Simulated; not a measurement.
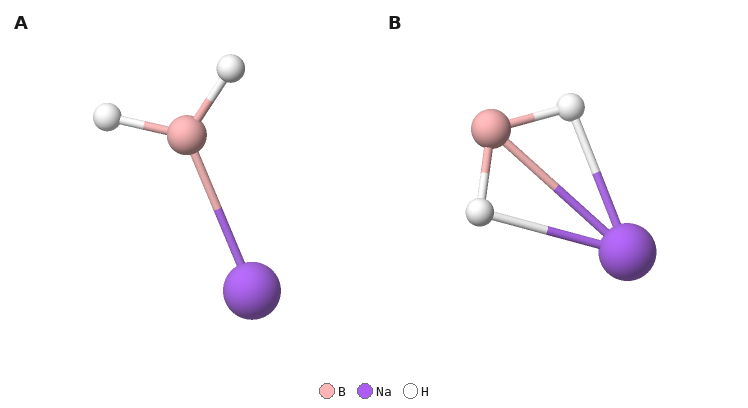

2 stationary structures of one formula. Geometries: PBE0-D4/def2-TZVP. Electronic energies: RHF-CCSD(T) (frozen core)/def2-TZVPP, without zero-point energy. No frequency run is at hand to confirm each as a minimum.

Rank them by energy, lowest first.

Answer. A is lowest (C2v); B lies 102.9 kJ/mol above it (C2v).

Give E(B) − E(A) in kJ/mol at these levels too: PBE-D4/def2-TZVPP; r2SCAN-D4/def2-TZVPP; RHF-CCSD(T) (frozen core)/def2-TZVPP; PBE0-D4/def2-TZVPP; B3LYP-D4/def2-TZVPP; PBE0-D4/def2-TZVP; ωB97M-V/def2-TZVPP.

```json
{"level": "PBE-D4/def2-TZVPP", "E(B) − E(A) (kJ/mol)": "+92.2"}
{"level": "r2SCAN-D4/def2-TZVPP", "E(B) − E(A) (kJ/mol)": "+97.8"}
{"level": "RHF-CCSD(T) (frozen core)/def2-TZVPP", "E(B) − E(A) (kJ/mol)": "+102.9"}
{"level": "PBE0-D4/def2-TZVPP", "E(B) − E(A) (kJ/mol)": "+105.0"}
{"level": "B3LYP-D4/def2-TZVPP", "E(B) − E(A) (kJ/mol)": "+100.9"}
{"level": "PBE0-D4/def2-TZVP", "E(B) − E(A) (kJ/mol)": "+105.4"}
{"level": "ωB97M-V/def2-TZVPP", "E(B) − E(A) (kJ/mol)": "+114.5"}
```

Time and hardware: 14 timed runs behind this (inputs of 4 atoms) needed 0.65 to 3.8 s of wall time each (median 1.2 s), on 2 threads of Arm Neoverse V2. The hosts were shared with other jobs. The program was a development build.
